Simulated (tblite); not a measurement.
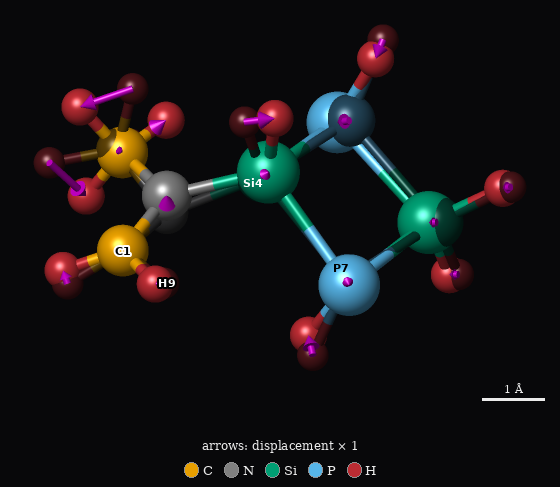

A relaxation of C$_{2}$H$_{10}$NP$_{2}$Si$_{2}$ (multiplicity 2). The starting structure is drawn faded, the final one solid; purple arrows show the displacements, at their true length. The two geometries are superimposed by the best rigid fit.

The picture is a ball-and-stick view, seen at a tilt.

The calculation used GFN2-xTB geometry optimisation, gas phase (tblite). 

Q: Which element moves most?

A: Hydrogen: up to 1.08 Å, against 0.50 Å for nitrogen.

Q: What did the optimiser do to the structure, and how much energy did it gain?

A: The largest move after the best rigid fit is that of an H atom, 1.08 Å. By element the largest moves are H 1.08 Å, N 0.50 Å, P 0.30 Å, Si 0.18 Å, C 0.09 Å. Some distances before and after: C–N 1.465 → 1.363 Å, P–Si 2.179 → 2.257 Å, P–Si 2.200 → 2.276 Å, H–P 1.457 → 1.383 Å. Among the angles between lasting bonds that change: Si–P–H 116.0° → 95.2°, Si–P–H 110.1° → 94.3°, Si–P–H 111.7° → 96.1°. After 134 geometry steps the energy has fallen by 129.0 kJ/mol.

Run time: the GFN2-xTB geometry optimisation behind this (17 atoms in its input) needed 1.7 s on one thread of Intel Xeon at 2.6 GHz, with a peak memory of 0.18 GiB. The host was shared with other jobs.
